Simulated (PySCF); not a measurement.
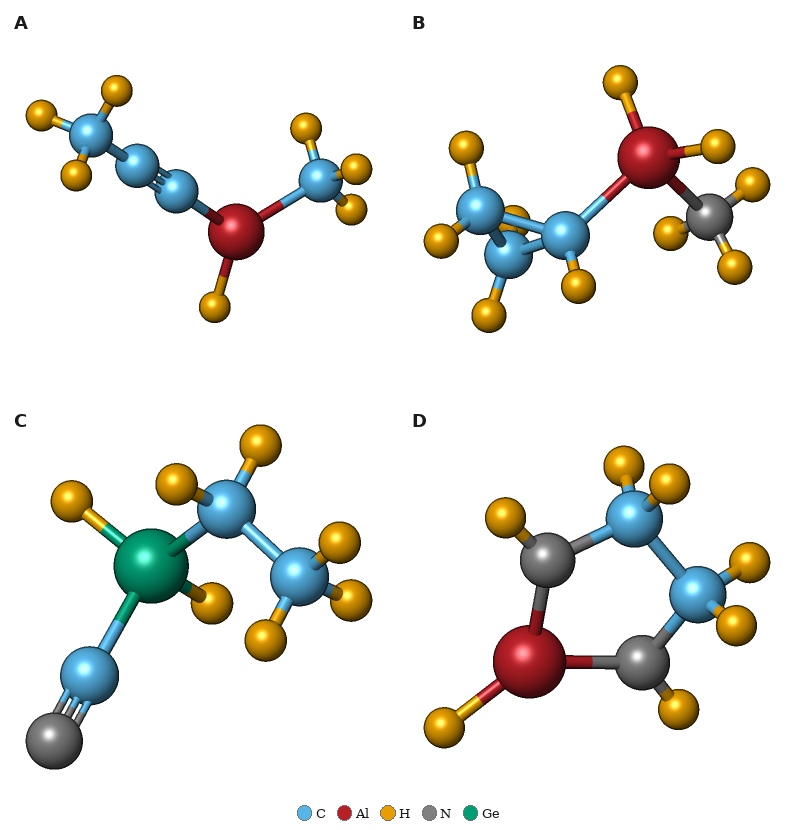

The picture comes from a calculation with PySCF.

> Which panel belongs to which SMILES?
(1) CC#[C][AlH][CH3]
(2) C[CH2][GeH2][C]#N
(3) C1C[NH][AlH][NH]1
(4) [NH3+][AlH2-][CH]1CC1

A is (1), B is (4), C is (2), D is (3).

Cost: 4 timed runs behind this (inputs of 12 to 15 atoms) took 21 to 95 s of wall time each, on one thread of Arm Neoverse V1. The hosts were shared with other jobs.
